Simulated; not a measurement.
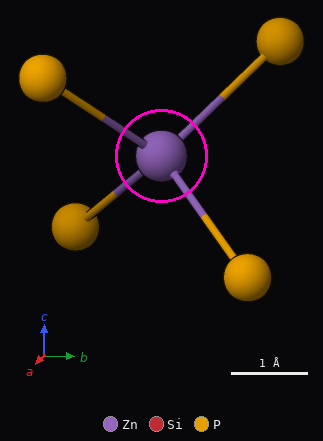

Perfect ZnSiP$_{2}$. Style: ball-and-stick. Shown: the atoms within 3.3 Å of one point, slightly off an axis.

Theory: DFT, PBEsol, PAW, plane waves. Settings: plane-wave cutoff 420 eV; k-point mesh 1 × 1 × 1; mesh shifted by (0.25, 0.25, 0.25); collinear spin. Fermi-Dirac smearing of 0.01 eV. The axes drawn are those of the host's conventional cell.

A zinc atom is replaced by copper at the ringed place, in charge state 0. The supercell has 64 sites, and the atoms are relaxed at the host's cell.

### How do the neighbours respond?

In the host the Zn atom has 4 P at 2.34 Å; the Cu atom ends with 4 P at 2.26 to 2.28 Å. Of the host's atoms, a phosphorus atom moves furthest from its site, by 0.08 Å. The cell's net moment is 0.99 μB.

The relaxed defect, seen from the same direction:

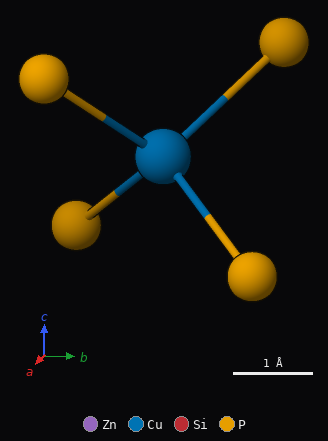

Run time: the PBEsol relaxation behind this (64 atoms in its input) took 9.6 s on one NVIDIA GB300 GPU, with 8 threads of Arm Neoverse V2. The machine was shared with other jobs. The program was a development build.
